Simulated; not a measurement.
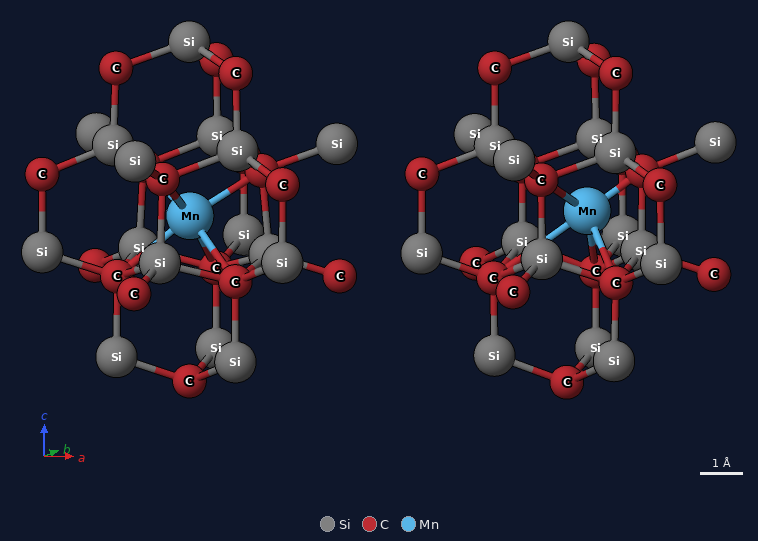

Two geometries of a defect cell of composition Si$_{48}$C$_{48}$Mn (cell charge +3), drawn at one scale. One is the start of a relaxation, the other its converged end. Style: ball-and-stick. Shown: the atoms within 4.2 Å of the atom that moves most (axes of the cell of the calculation (origin shifted)), slightly off an axis.

Computed with DFT, PBEsol, PAW, plane waves. Settings: plane-wave cutoff 420 eV; k-point mesh 1 × 1 × 1; mesh shifted by (0.25, 0.25, 0.25); no spin polarisation; atoms relaxed in a fixed cell; force threshold 0.03 eV/Å; at most 80 steps.

> Which one is relaxed?

The left one is the relaxed one. The energy falls by 8.217 eV per cell of the calculation in 7 geometry steps. The largest force component goes from 18 to 0.013 eV/Å. The atom that moves furthest is the Mn atom (0.45 Å roughly along [−3 −2 −1]). Largest moves by element: Mn 0.45 Å, Si 0.21 Å, C 0.13 Å. The lattice vectors keep their values. Among the contacts that change: Mn–Si 1.645 → 2.156 Å, C–Mn 2.766 → 2.271 Å, C–Mn 1.636 → 2.037 Å, Mn–Si 2.214 → 2.528 Å. Among the angles between lasting bonds that change: C–Mn–C 150.8° → 171.7°, C–Mn–C 151.9° → 171.7°, Si–C–Si 107.8° → 122.8°. The run took 6.4 s on 1 × NVIDIA GB200 with 8 threads of Arm Neoverse-V2, peak memory 2 GiB.

Limits of the set-up: an element that often carries a moment was run without spin polarisation; the cell is charged, on a uniform background, and energies carry no finite-size correction.
